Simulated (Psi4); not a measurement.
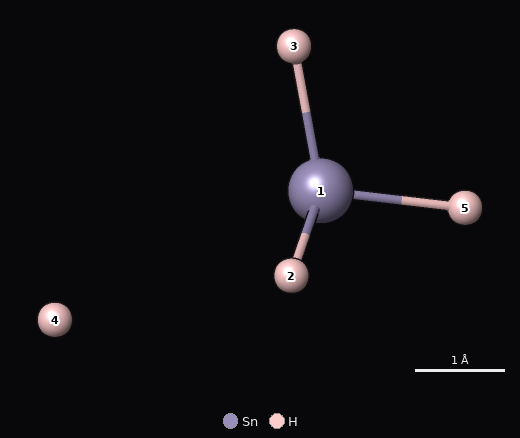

Fig. 1: The structure as given in the input (ball-and-stick view, seen at a tilt; atoms are numbered from 1 in the order of the input). Sticks mark near contacts.

# Single-point calculation of SnH4 (part 1 of 2)

The run: single-point calculation of SnH4. Method and program: B3LYP/def2-TZVP, UKS, dispersion D3(BJ), core potentials def2 (Psi4 1.11).

## Input (h4sn.dat)
```
memory 1600 mb

molecule m {
  0 1
  Sn     0.233712     1.949266     2.785123
  H      1.057602     1.095776     4.008023
  H     -1.329928     2.352676     3.328223
  H     -0.116810    -0.974610    -1.392490
  H      1.090152     3.373896     2.411443
  symmetry c1
}

set globals {
  reference uks
  guess_mix true
}

set reference uhf
set stability_analysis follow
set max_attempts 5
energy('scf/def2-TZVP')
set reference uks
set stability_analysis none
set guess read
set guess_mix false

e = energy('b3lyp-d3(bj)/def2-TZVP')
```

Machine: 1 thread of AMD EPYC (Zen 3), 192 GiB of memory available, shared host.

Run as:
```bash
psi4 -n 1 h4sn.dat h4sn.out
```

## What the program printed
```
Psi4 1.11 release

   => Loading Basis Set <=

    Name: DEF2-TZVP
    Role: ORBITAL
    Keyword: BASIS

    !!!  WARNING: ECP capability is in beta. Please check occupations closely.  !!!

         ---------------------------------------------------------
                                   SCF
                              UHF Reference
                        1 Threads,   1525 MiB Core
         ---------------------------------------------------------

  ==> Geometry <==

    Molecular point group: c1
    Full point group: C1

    Geometry (in Angstrom), charge = 0, multiplicity = 1:

       Center              X                  Y                   Z               Mass
    ------------   -----------------  -----------------  -----------------  -----------------
         SN           0.001901517665     0.015851884365     0.022649953141   119.902201630000
         H            0.825791517665    -0.837638115635     1.245549953141     1.007825032230
         H           -1.561738482335     0.419261884365     0.565749953141     1.007825032230
         H           -0.348620482335    -2.908024115635    -4.154963046859     1.007825032230
         H            0.858341517665     1.440481884365    -0.351030046859     1.007825032230

  Running in c1 symmetry.

  Rotational constants: A =      2.16086  B =      0.54190  C =      0.54187 [cm^-1]
  Rotational constants: A =  64780.93932  B =  16245.71846  C =  16244.95629 [MHz]
  Nuclear repulsion =   23.616857838360716

  Charge       = 0
  Multiplicity = 1
  Electrons    = 26
  Nalpha       = 13
  Nbeta        = 13

  ==> Algorithm <==

  SCF Algorithm Type is DF.
  DIIS enabled.
  MOM disabled.
  Fractional occupation disabled.
  Guess Type is SAD.
  Energy threshold   = 1.00e-06
  Density threshold  = 1.00e-06
  Integral threshold = 1.00e-12

  ==> Primary Basis <==

  Basis Set: DEF2-TZVP
    Blend: DEF2-TZVP
    Number of shells: 32
    Number of basis functions: 74
    Number of Cartesian functions: 83
    Spherical Harmonics?: true
    Max angular momentum: 3

  Core potential: DEF2-TZVP
    Number of shells: 4
    Number of ECP primitives: 18
    Number of ECP core electrons: 28
    Max angular momentum: 3

   => Loading Basis Set <=

    Name: (DEF2-TZVP AUX)
    Role: JKFIT
    Keyword: DF_BASIS_SCF

  ==> Integral Setup <==

  DFHelper Memory: AOs need 0.013 GiB; user supplied 1.118 GiB.
  SCF_SUBTYPE=INCORE selected. In-core MEM_DF algorithm will be used.
  Using in-core AOs.

  ==> MemDFJK: Density-Fitted J/K Matrices <==

    J tasked:                   Yes
    K tasked:                   Yes
    wK tasked:                   No
    Memory [MiB]:              1144
    Algorithm:                 Core
    Schwarz Cutoff:           1E-12
    Mask sparsity (%):       5.6611
    Fitting Condition:        1E-10

   => Auxiliary Basis Set <=

  Basis Set: (DEF2-TZVP AUX)
    Blend: DEF2-UNIVERSAL-JKFIT
    Number of shells: 70
    Number of basis functions: 290
    Number of Cartesian functions: 389
    Spherical Harmonics?: true
    Max angular momentum: 5

  Minimum eigenvalue in the overlap matrix is 4.0918341377E-03.
  Reciprocal condition number of the overlap matrix is 9.1947686106E-04.
    Using symmetric orthogonalization.

  ==> Pre-Iterations <==

  SCF Guess: Superposition of Atomic Densities via on-the-fly atomic UHF (no occupation information).

 WARNING: Atomic UHF is not converging! Try casting from a smaller basis or call Rob at CCMST.
   -------------------------
    Irrep   Nso     Nmo
   -------------------------
     A         74      74
   -------------------------
    Total      74      74
   -------------------------

  ==> Iterations <==

                           Total Energy        Delta E     RMS |[F,P]|

   @DF-UHF iter SAD:  -213.79687970606628   -2.13797e+02   0.00000e+00
  Mixing beta HOMO/LUMO orbitals (13,14)
   @DF-UHF iter   1:  -215.02139711359362   -1.22452e+00   6.70912e-03 DIIS/ADIIS
   @DF-UHF iter   2:  -214.92553895473492    9.58582e-02   7.84186e-03 DIIS/ADIIS
   @DF-UHF iter   3:  -215.03989133601561   -1.14352e-01   6.03848e-03 DIIS/ADIIS
   @DF-UHF iter   4:  -215.27502774917869   -2.35136e-01   3.28530e-03 DIIS/ADIIS
   @DF-UHF iter   5:  -215.39225327545665   -1.17226e-01   7.99695e-04 DIIS/ADIIS
   @DF-UHF iter   6:  -215.39929126773083   -7.03799e-03   4.19190e-04 DIIS/ADIIS
   @DF-UHF iter   7:  -215.40263408728174   -3.34282e-03   3.69965e-04 DIIS/ADIIS
   @DF-UHF iter   8:  -215.40622605013570   -3.59196e-03   5.32314e-04 DIIS/ADIIS
   @DF-UHF iter   9:  -215.40229124754075    3.93480e-03   1.37212e-04 DIIS/ADIIS
   @DF-UHF iter  10:  -215.40276357024044   -4.72323e-04   7.37126e-05 DIIS
   @DF-UHF iter  11:  -215.40279990056257   -3.63303e-05   4.43125e-05 DIIS
   @DF-UHF iter  12:  -215.40281468373590   -1.47832e-05   1.64131e-05 DIIS
   @DF-UHF iter  13:  -215.40281936165644   -4.67792e-06   4.97203e-06 DIIS
   @DF-UHF iter  14:  -215.40281941644361   -5.47872e-08   1.44643e-06 DIIS
   @DF-UHF iter  15:  -215.40281943077224   -1.43286e-08   5.34146e-07 DIIS
  Energy and wave function converged.

    Negative totally symmetric eigenvalue detected: -0.275769
    Wavefunction unstable!
    Lowest UHF->UHF stability eigenvalues:
       A -0.275769

    Rotating orbitals by 0.5 * pi / 2 radians along unstable eigenvector.
    Running SCF again with the rotated orbitals.
   @DF-UHF iter  16:  -215.43038771910187   -2.15430e+02   2.91814e-03 DIIS/ADIIS
   @DF-UHF iter  17:  -215.53863929357863   -1.08252e-01   1.02034e-03 DIIS/ADIIS
   @DF-UHF iter  18:  -215.54703731778835   -8.39802e-03   4.24519e-04 DIIS/ADIIS
   @DF-UHF iter  19:  -215.54773374609249   -6.96428e-04   7.74518e-05 DIIS
   @DF-UHF iter  20:  -215.54779731449651   -6.35684e-05   2.74099e-05 DIIS
   @DF-UHF iter  21:  -215.54780732153472   -1.00070e-05   9.25242e-06 DIIS
   @DF-UHF iter  22:  -215.54780840875208   -1.08722e-06   3.09939e-06 DIIS
   @DF-UHF iter  23:  -215.54780849452118   -8.57691e-08   1.05247e-06 DIIS
   @DF-UHF iter  24:  -215.54780850961211   -1.50909e-08   4.31258e-07 DIIS
    Wavefunction stable under totally symmetric rotations.
    Lowest totally symmetric eigenvalue: 0.162265
    Lowest UHF->UHF stability eigenvalues:
       A 0.162265

    Stability analysis over.

  ==> Post-Iterations <==

   @Spin Contamination Metric:   1.003014248E+00
   @S^2 Expected:                0.000000000E+00
   @S^2 Observed:                1.003014248E+00
   @S   Expected:                0.000000000E+00
   @S   Observed:                0.000000000E+00

    Orbital Energies [Eh]
    ---------------------

    Alpha Occupied:

       1A     -5.862000     2A     -4.054498     3A     -4.047474
       4A     -4.047472     5A     -1.318842     6A     -1.318841
       7A     -1.317973     8A     -1.312214     9A     -1.312211
      10A     -0.677759    11A     -0.452989    12A     -0.452951
      13A     -0.316708

    Alpha Virtual:

      14A      0.052478    15A      0.101565    16A      0.101586
      17A      0.128789    18A      0.187648    19A      0.191295
      20A      0.191300    21A      0.253500    22A      0.270519
      23A      0.270521    24A      0.390765    25A      0.401307
      26A      0.401322    27A      0.507768    28A      0.513984
      29A      0.583654    30A      0.583687    31A      0.867173
      32A      0.874023    33A      0.874027    34A      0.881973
      35A      0.881980    36A      0.881982    37A      0.908266
      38A      1.083422    39A      1.083508    40A      1.148513
      41A      1.321078    42A      1.321080    43A      1.346025
      44A      1.411637    45A      1.411646    46A      1.725552
      47A      1.725552    48A      1.728382    49A      1.892640
      50A      1.930540    51A      1.930689    52A      1.991614
      53A      1.991654    54A      2.025326    55A      2.369041
      56A      2.506198    57A      2.506324    58A      2.539596
      59A      2.589833    60A      2.618825    61A      2.618837
      62A      2.627329    63A      2.695310    64A      2.695362
      65A      2.702174    66A      2.979317    67A      3.106589
      68A      3.106617    69A      3.824145    70A     36.877752
      71A     37.436975    72A     37.526416    73A     37.526460
      74A    114.059604

    Beta Occupied:

       1A     -5.857642     2A     -4.047746     3A     -4.047744
       4A     -4.045251     5A     -1.315950     6A     -1.315948
       7A     -1.311663     8A     -1.309404     9A     -1.309401
      10A     -0.634764    11A     -0.500855    12A     -0.439866
      13A     -0.439834

    Beta Virtual:

      14A      0.013094    15A      0.112068    16A      0.112086
      17A      0.145534    18A      0.208614    19A      0.208625
      20A      0.209097    21A      0.279154    22A      0.295720
      23A      0.295727    24A      0.376040    25A      0.410610
      26A      0.410626    27A      0.418103    28A      0.526811
      29A      0.597715    30A      0.597750    31A      0.871116
      32A      0.890167    33A      0.890170    34A      0.904617
      35A      0.904628    36A      0.918057    37A      0.931741
      38A      1.101686    39A      1.101771    40A      1.164480
      41A      1.339399    42A      1.339405    43A      1.371791
      44A      1.424724    45A      1.424738    46A      1.594958
      47A      1.594958    48A      1.598333    49A      1.899954
      50A      1.934418    51A      1.934566    52A      1.998685
      53A      1.998726    54A      2.031010    55A      2.376169
      56A      2.510602    57A      2.510726    58A      2.526775
      59A      2.544411    60A      2.595783    61A      2.624799
      62A      2.624811    63A      2.700406    64A      2.700458
      65A      2.704418    66A      2.983298    67A      3.110363
      68A      3.110389    69A      3.834986    70A     36.879088
      71A     37.442076    72A     37.526893    73A     37.526936
      74A    114.059770

    Final Occupation by Irrep:
              A
    DOCC [    13 ]
    SOCC [     0 ]
    NA   [    13 ]
    NB   [    13 ]

  @DF-UHF Final Energy:  -215.54780850961211

   => Energetics <=

    Nuclear Repulsion Energy =             23.6168578383607155
    One-Electron Energy =                -425.2613484961275958
    Two-Electron Energy =                 186.0966821481547697
    Total Energy =                       -215.5478085096121106

  UHF NO Occupations:
  HONO-2 :   11  A 1.9997791
  HONO-1 :   12  A 1.9986223
  HONO-0 :   13  A 1.0297731
  LUNO+0 :   14  A 0.9702269
  LUNO+1 :   15  A 0.0013777
  LUNO+2 :   16  A 0.0002209
  LUNO+3 :   17  A 0.0002207

Computation Completed

Properties will be evaluated at   0.000000,   0.000000,   0.000000 [a0]

Properties computed using the SCF density matrix

 Multipole Moments:

 ------------------------------------------------------------------------------------
     Multipole            Electronic (a.u.)      Nuclear  (a.u.)        Total (a.u.)
 ------------------------------------------------------------------------------------

 L = 1.  Multiply by 2.5417464519 to convert [e a0] to [Debye]
 Dipole X            :          0.3379933           -0.3484514           -0.0104581
 Dipole Y            :          2.8183000           -2.9048435           -0.0865435
 Dipole Z            :          4.0271568           -4.1505835           -0.1234267
 Magnitude           :                                                    0.1511070

 ------------------------------------------------------------------------------------

	total time  =          5 seconds =       0.08 minutes

   => Loading Basis Set <=

    Name: DEF2-TZVP
    Role: ORBITAL
    Keyword: BASIS

    !!!  WARNING: ECP capability is in beta. Please check occupations closely.  !!!

   => B3LYP-D3(BJ): Empirical Dispersion <=
```

Timing: the Psi4 run behind this (5 atoms in its input) needed 14 s on one thread of AMD EPYC 7R43 (Zen 3). The machine was shared with other jobs.
